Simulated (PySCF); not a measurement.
CO₂···NH₃···NH₃ (SMILES O=C=O.N.N)

```xyz
11

O     0.1626    1.6411    0.3843
C    -0.1971    0.5471    0.5098
O    -0.4970   -0.5754    0.5602
N    -2.3116   -1.9690    2.8730
H    -1.7703   -1.9121    2.0136
H    -1.7708   -2.5175    3.5350
H    -3.1580   -2.4918    2.6684
N    -1.9212    1.1263    2.6524
H    -2.1984    0.1815    2.9328
H    -1.5098    1.5836    3.4608
H    -2.7665    1.6410    2.4229
```

Geometry: PBE0-D3(BJ)/def2-SVPD.

Level of theory: PySCF, wB97M-D3(BJ)/def2-TZVPD, SCF density, gas phase.

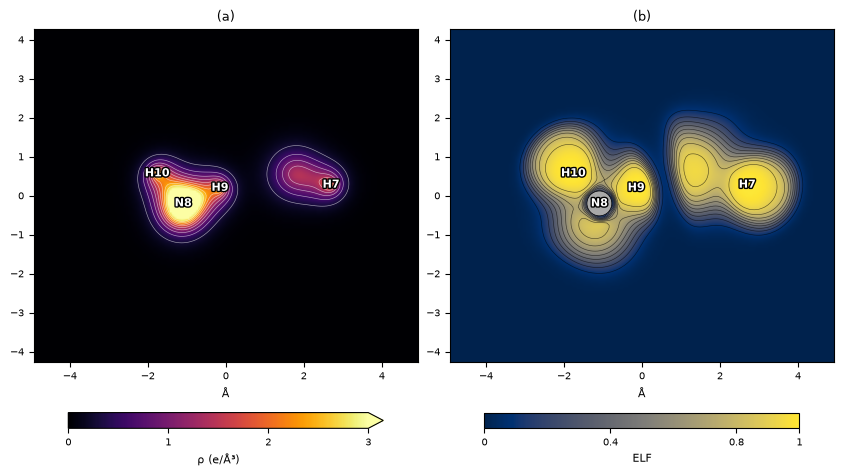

Figure 1. (a) electron density; (b) electron localisation function on the plane of atoms H9, N8 and H10. Grey discs cover the atomic cores in the ELF map.

### What do the fields say about this system?

Atoms in the plane: H and N.
N–H (1.02 Å): the density is about 2.9 e/Å³ at the midpoint; the ELF climbs to about 1 towards the hydrogen, as it does in any bond to H; an ordinary covalent bond to hydrogen.
The ELF also peaks beside N4, away from the bonds: lone-pair regions.

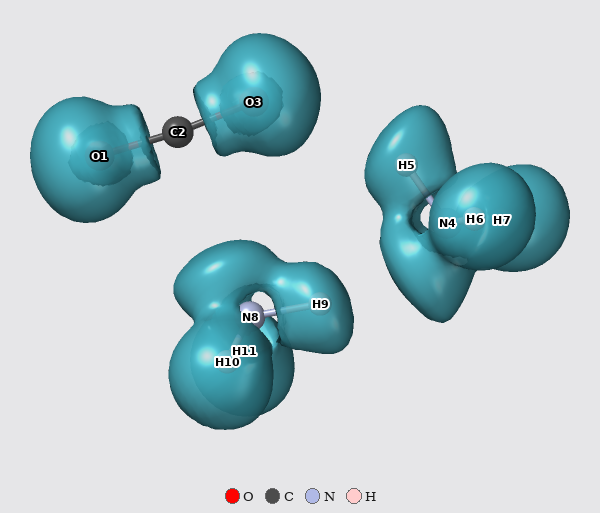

Figure 2. Isosurface of the electron localisation function at 0.75 (cyan), seen across its widest extent. Core shells and regions of very low density are left out.

### What do the ELF domains correspond to?

At this value the surface marks out two regions on O in which the atom's valence shell and bonds are merged and two joined regions spread over several atoms (H, N), in which their bonds and any lone pairs are merged.


N4···H9 (2.15 Å): the ELF dips to about 0.05 between them: by its geometry a hydrogen bond between the two molecules, with no shared pair. C–O (1.16 Å): the ELF peaks at about 0.85 between the atoms: a short, multiple covalent bond.

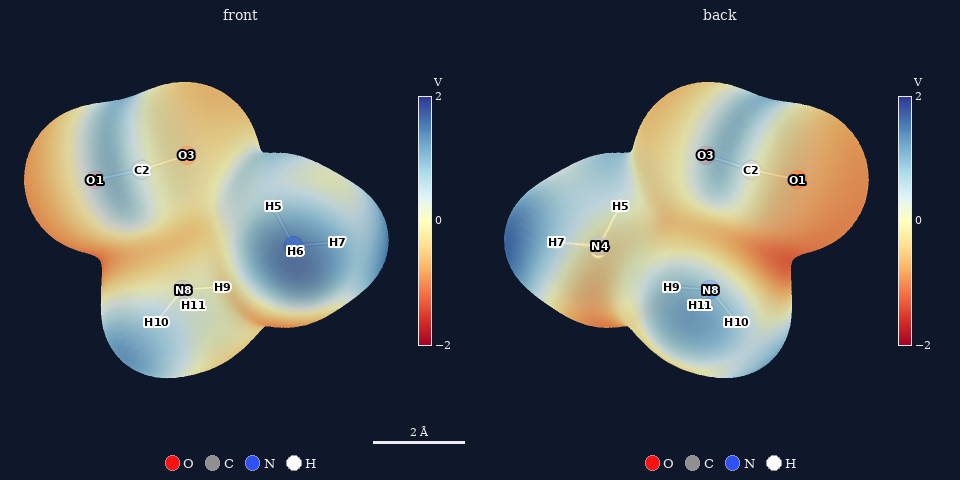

Figure 3. The electrostatic potential painted on the density surface at 0.002 e/bohr³, seen from the front and from behind; the colour scale runs from red (negative) to blue (positive).

### Which sites attract a positive test charge, and which a negative one?

A positive charge is drawn to the negative regions and a negative charge to the positive ones. The most negative region (about −1.2 V) lies over the gap between the two molecules, near O1, C2 and N8, the most positive (about +1.6 V) over H6 and H7.

Time and hardware: the PySCF run behind this (11 atoms in its input) took 99 s (wall time) on one thread of Arm Neoverse V2, with a peak memory of 0.84 GiB. The host was shared with other jobs.
